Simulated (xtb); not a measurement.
# Run report: CH6SSi2, geometry relaxation (part 1 of 4)

- system: CH6SSi2
- method: GFN2-xTB, ddCOSMO solvent octanol (xtb 6.7.1)

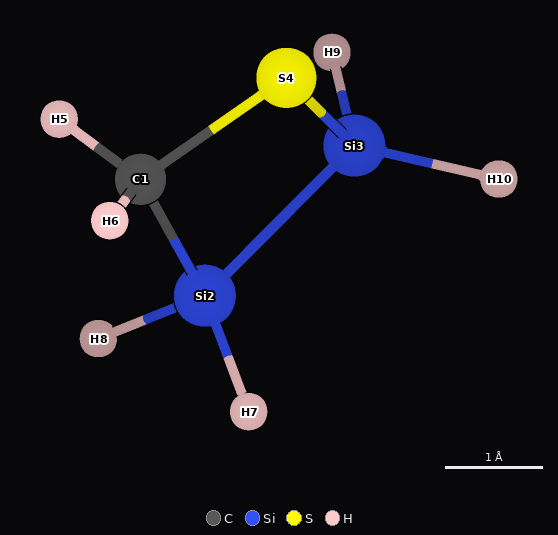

The input geometry (ball-and-stick view, seen at a tilt; atoms are numbered from 1 in the order of the input). Bond lengths as drawn: C–H 1.10 Å, C–S 1.86 Å, C–Si 1.91 Å, H–Si 1.46 to 1.57 Å, Si–Si 2.24 Å and S–Si 2.22 Å.

### Input (start.xyz)
```
10

C     -0.58466600     1.24481500     0.09077500
Si    -0.78358800    -0.56243200    -0.47999700
Si     1.32087600    -0.86111000     0.23388800
S      0.83240300     1.03456600     1.28199700
H     -0.31204600     1.96280700    -0.69381000
H     -1.44255200     1.70694200     0.60437900
H     -1.83634100    -1.18015400     0.31476300
H     -1.22726800    -0.67237100    -1.98720800
H      2.42978300    -0.73226200    -0.72346800
H      1.65405400    -1.96358600     1.25997000
```

Machine: 1 thread of Intel Xeon (Sapphire Rapids), 128 GiB of memory available, shared host.

Command:
```bash
xtb start.xyz --opt --cosmo octanol -c 0 --gfn 2 | tee run.log
```

### Output
```
* xtb version 6.7.1
   ID    Z sym.   atoms
    1    6 C      1
    2   14 Si     2, 3
    3   16 S      4
    4    1 H      5-10

           -------------------------------------------------
          |                Calculation Setup                |
           -------------------------------------------------

          program call               : xtb start.xyz --opt --cosmo octanol -c 0 --gfn 2
          coordinate file            : start.xyz
          omp threads                :                     1

molecular fragmentation (1/2 indicates fragments):
1111111211
# atoms in fragment 1/2:     9     1
 fragment masses (1/2) :      105.29        1.01
CMA distance (Bohr)    :   5.486
constraining FC (au)   :  0.0500

           -------------------------------------------------
          |                 G F N 2 - x T B                 |
           -------------------------------------------------

      * Hamiltonian:
        H0-scaling (s, p, d)           1.850000    2.230000    2.230000
        zeta-weighting                 0.500000
      * Dispersion:
        s8                             2.700000
        a1                             0.520000
        a2                             5.000000
        s9                             5.000000
      * Repulsion:
        kExp                           1.500000    1.000000
        rExp                           1.000000
      * Coulomb:
        alpha                          2.000000
        third order                    shell-resolved
        anisotropic                    true
        a3                             3.000000
        a5                             4.000000
        cn-shift                       1.200000
        cn-exp                         4.000000
        max-rad                        5.000000

      * Solvation model:               COSMO
        Solvent                        octanol
        Parameter file                 internal GFN2-xTB/ALPB+COSMO
        Dielectric constant                9.8629E+00
        Reference state                gsolv [1 M gas/solution]
        Free energy shift                  0.0000E+00 Eh       0.0000E+00 kcal/mol
        Temperature                        2.9815E+02 K
        Density                            8.3000E-01 kg/L
        Solvent mass                       1.3023E+02 g/mol
        vdW Radii scaling                  1.0000E+00
        Surface tension                    1.0000E-05 Eh       1.5569E+01 dyn/cm
        Grid points                               230 per atom

          ...................................................
          :                      SETUP                      :
          :.................................................:
          :  # basis functions                  40          :
          :  # atomic orbitals                  37          :
          :  # shells                           17          :
          :  # electrons                        24          :
          :  max. iterations                   250          :
          :  Hamiltonian                  GFN2-xTB          :
          :  restarted?                      false          :
          :  GBSA solvation                   true          :
          :  PC potential                    false          :
          :  electronic temp.          300.0000000     K    :
          :  accuracy                    1.0000000          :
          :  -> integral cutoff          0.2500000E+02      :
          :  -> integral neglect         0.1000000E-07      :
          :  -> SCF convergence          0.1000000E-05 Eh   :
          :  -> wf. convergence          0.1000000E-03 e    :
          :  Broyden damping             0.4000000          :
          :  net charge                          0          :
          :  unpaired electrons                  0          :
          ...................................................

 iter      E             dE          RMSdq      gap      omega  full diag
   1    -11.8265052 -0.118265E+02  0.902E+00    3.69       0.0  T
   2    -11.9893593 -0.162854E+00  0.373E+00    3.71       1.0  T
   3    -11.9876720  0.168730E-02  0.267E+00    3.74       1.0  T
   4    -11.9916093 -0.393726E-02  0.111E+00    3.61       1.0  T
   5    -11.9897082  0.190109E-02  0.105E+00    3.69       1.0  T
   6    -11.9914775 -0.176924E-02  0.531E-01    3.71       1.0  T
   7    -11.9923877 -0.910210E-03  0.338E-01    3.69       1.0  T
   8    -11.9932907 -0.903079E-03  0.120E-01    3.67       1.0  T
   9    -11.9931541  0.136626E-03  0.687E-02    3.68       1.0  T
  10    -11.9934398 -0.285650E-03  0.237E-02    3.67       1.3  T
  11    -11.9934297  0.100951E-04  0.171E-02    3.67       1.8  T
  12    -11.9934121  0.175727E-04  0.725E-03    3.67       4.4  T
  13    -11.9934313 -0.191820E-04  0.294E-03    3.67      10.8  T
  14    -11.9934309  0.374660E-06  0.177E-03    3.67      17.8  T
  15    -11.9934302  0.734633E-06  0.300E-04    3.67     105.4  T
  16    -11.9934315 -0.134186E-05  0.865E-05    3.67     365.5  T
  17    -11.9934312  0.309946E-06  0.196E-05    3.67    1616.2  T

   *** convergence criteria satisfied after 17 iterations ***

         #    Occupation            Energy/Eh            Energy/eV
      -------------------------------------------------------------
         1        2.0000           -0.7864202             -21.3996
       ...           ...                  ...                  ...
         6        2.0000           -0.4668072             -12.7025
         7        2.0000           -0.4379651             -11.9176
         8        2.0000           -0.4314857             -11.7413
         9        2.0000           -0.4256338             -11.5821
        10        2.0000           -0.3919355             -10.6651
        11        2.0000           -0.3763585             -10.2412
        12        2.0000           -0.3619914              -9.8503 (HOMO)
        13                         -0.2271552              -6.1812 (LUMO)
        14                         -0.2189486              -5.9579
        15                         -0.2182195              -5.9381
        16                         -0.1848930              -5.0312
        17                         -0.1649572              -4.4887
       ...                                ...                  ...
        37                          0.9812479              26.7011
      -------------------------------------------------------------
                  HL-Gap            0.1348362 Eh            3.6691 eV
             Fermi-level           -0.2945733 Eh           -8.0157 eV

 SCC (total)                   0 d,  0 h,  0 min,  0.092 sec
 SCC setup                      ...        0 min,  0.001 sec (  0.652%)
 Dispersion                     ...        0 min,  0.000 sec (  0.036%)
 classical contributions        ...        0 min,  0.000 sec (  0.016%)
 integral evaluation            ...        0 min,  0.001 sec (  1.197%)
 iterations                     ...        0 min,  0.083 sec ( 90.123%)
 molecular gradient             ...        0 min,  0.005 sec (  5.728%)
 printout                       ...        0 min,  0.002 sec (  2.238%)

         :::::::::::::::::::::::::::::::::::::::::::::::::::::
         ::                     SUMMARY                     ::
         :::::::::::::::::::::::::::::::::::::::::::::::::::::
         :: total energy             -11.901800860748 Eh    ::
         :: total w/o Gsasa/hb       -11.893002242881 Eh    ::
         :: gradient norm              0.072977208092 Eh/a0 ::
         :: HOMO-LUMO gap              3.669079424564 eV    ::
         ::.................................................::
         :: SCC energy               -11.993423248362 Eh    ::
         :: -> isotropic ES            0.052997236924 Eh    ::
         :: -> anisotropic ES         -0.009541562124 Eh    ::
         :: -> anisotropic XC          0.001382519218 Eh    ::
         :: -> dispersion             -0.007475582211 Eh    ::
         :: -> Gsolv                  -0.024781089115 Eh    ::
         ::    -> Gelec               -0.015982471248 Eh    ::
         ::    -> Gsasa               -0.008798617867 Eh    ::
         ::    -> Ghb                  0.000000000000 Eh    ::
         ::    -> Gshift               0.000000000000 Eh    ::
         :: repulsion energy           0.091622387614 Eh    ::
         :: add. restraining           0.000000000000 Eh    ::
         :: total charge              -0.000000000000 e     ::
         :::::::::::::::::::::::::::::::::::::::::::::::::::::

      -----------------------------------------------------------
     |                   =====================                   |
     |                        A N C O P T                        |
     |                   =====================                   |
     |               Approximate Normal Coordinate               |
     |                Rational Function Optimizer                |
      -----------------------------------------------------------
      -----------------------------------------------------------
     |                   =====================                   |
     |                        A N C O P T                        |
     |                   =====================                   |
     |               Approximate Normal Coordinate               |
     |                Rational Function Optimizer                |
      -----------------------------------------------------------

          ...................................................
          :                      SETUP                      :
          :.................................................:
          :   optimization level            normal          :
          :   max. optcycles                   200          :
          :   ANC micro-cycles                  20          :
          :   degrees of freedom                24          :
          :.................................................:
          :   RF solver                   davidson          :
          :   write xtbopt.log                true          :
          :   linear?                        false          :
          :   energy convergence         0.5000000E-05 Eh   :
          :   grad. convergence          0.1000000E-02 Eh/α :
          :   maxmium RF displ.          1.0000000          :
          :   Hlow (freq-cutoff)         0.1000000E-01      :
          :   Hmax (freq-cutoff)         5.0000000          :
          :   S6 in model hess.         20.0000000          :
          ...................................................

generating ANC from exact Hessian ...
Using Lindh-Hessian (1995)
 Shifting diagonal of input Hessian by    8.9635759209949432E-003
 Lowest  eigenvalues of input Hessian
    0.000000    0.000000    0.000000    0.000000    0.000000    0.000000
    0.010000    0.010658    0.011664    0.013788    0.014737    0.017164
    0.017504    0.020514    0.022655    0.031181    0.046785    0.061364
 Highest eigenvalues
    0.400158    0.524012    0.547485    0.730245    0.985889    1.002586

........................................................................
.............................. CYCLE    1 ..............................
........................................................................

 iter      E             dE          RMSdq      gap      omega  full diag
   1    -11.9934312 -0.119934E+02  0.101E-05    3.67       0.0  T
   2    -11.9934312  0.187744E-07  0.653E-06    3.67    4841.9  T
   3    -11.9934312 -0.746447E-08  0.453E-06    3.67    6976.4  T
     SCC iter.                  ...        0 min,  0.008 sec
     gradient                   ...        0 min,  0.006 sec
 * total energy  :   -11.9018009 Eh     change        0.8249227E-08 Eh
   gradient norm :     0.0729750 Eh/α   predicted     0.0000000E+00 (-100.00%)
   displ. norm   :     0.4262935 α      lambda       -0.1793811E-01
   maximum displ.:     0.2411027 α      in ANC's #4, #3, #19, ...

........................................................................
.............................. CYCLE    2 ..............................
........................................................................

 iter      E             dE          RMSdq      gap      omega  full diag
   1    -11.9977218 -0.119977E+02  0.148E+00    3.54       0.0  T
   2    -11.9990230 -0.130116E-02  0.101E+00    3.49       1.0  T
   3    -12.0012424 -0.221942E-02  0.377E-01    3.43       1.0  T
   4    -12.0014086 -0.166177E-03  0.216E-01    3.42       1.0  T
   5    -12.0011686  0.240017E-03  0.799E-02    3.43       1.0  T
   6    -12.0012815 -0.112883E-03  0.265E-02    3.42       1.2  T
   7    -12.0012546  0.268463E-04  0.223E-02    3.42       1.4  T
   8    -12.0013078 -0.531704E-04  0.953E-03    3.42       3.3  T
   9    -12.0013313 -0.235470E-04  0.515E-03    3.42       6.1  T
  10    -12.0013383 -0.698372E-05  0.273E-03    3.42      11.6  T
  11    -12.0013448 -0.648590E-05  0.137E-03    3.42      23.0  T
  12    -12.0013456 -0.789783E-06  0.583E-04    3.42      54.2  T
  13    -12.0013457 -0.939043E-07  0.210E-04    3.42     150.5  T
     SCC iter.                  ...        0 min,  0.061 sec
     gradient                   ...        0 min,  0.005 sec
 * total energy  :   -11.9112996 Eh     change       -0.9498757E-02 Eh
   gradient norm :     0.0197693 Eh/α   predicted    -0.1059897E-01 (  11.58%)
   displ. norm   :     0.3222279 α      lambda       -0.3547168E-02
   maximum displ.:     0.1831575 α      in ANC's #3, #4, #14, ...

........................................................................
.............................. CYCLE    3 ..............................
........................................................................

 iter      E             dE          RMSdq      gap      omega  full diag
   1    -12.0071050 -0.120071E+02  0.944E-01    3.37       0.0  T
   2    -12.0083188 -0.121381E-02  0.608E-01    3.33       1.0  T
   3    -12.0083484 -0.296243E-04  0.206E-01    3.32       1.0  T
   4    -12.0087655 -0.417059E-03  0.105E-01    3.30       1.0  T
   5    -12.0087416  0.238997E-04  0.387E-02    3.30       1.0  T
   6    -12.0087137  0.279193E-04  0.236E-02    3.30       1.3  T
   7    -12.0087377 -0.240462E-04  0.909E-03    3.30       3.5  T
   8    -12.0087494 -0.116555E-04  0.657E-03    3.30       4.8  T
   9    -12.0087655 -0.161584E-04  0.275E-03    3.30      11.5  T
  10    -12.0087694 -0.391188E-05  0.136E-03    3.30      23.3  T
  11    -12.0087707 -0.129553E-05  0.712E-04    3.30      44.4  T
  12    -12.0087719 -0.115721E-05  0.251E-04    3.30     126.2  T
  13    -12.0087723 -0.417454E-06  0.971E-05    3.30     325.6  T
  14    -12.0087723 -0.334582E-07  0.245E-05    3.30    1291.9  T
     SCC iter.                  ...        0 min,  0.063 sec
     gradient                   ...        0 min,  0.005 sec
 * total energy  :   -11.9125991 Eh     change       -0.1299474E-02 Eh
   gradient norm :     0.0118223 Eh/α   predicted    -0.1957737E-02 (  50.66%)
   displ. norm   :     0.1847609 α      lambda       -0.9387913E-03
   maximum displ.:     0.1179214 α      in ANC's #1, #3, #7, ...

........................................................................
.............................. CYCLE    4 ..............................
........................................................................
```

Timing: the xtb run behind this (10 atoms in its input) took 0.8 s (wall time) on one thread of Intel Xeon Platinum 8488C (Sapphire Rapids). The machine was shared with other jobs, which can slow a run.
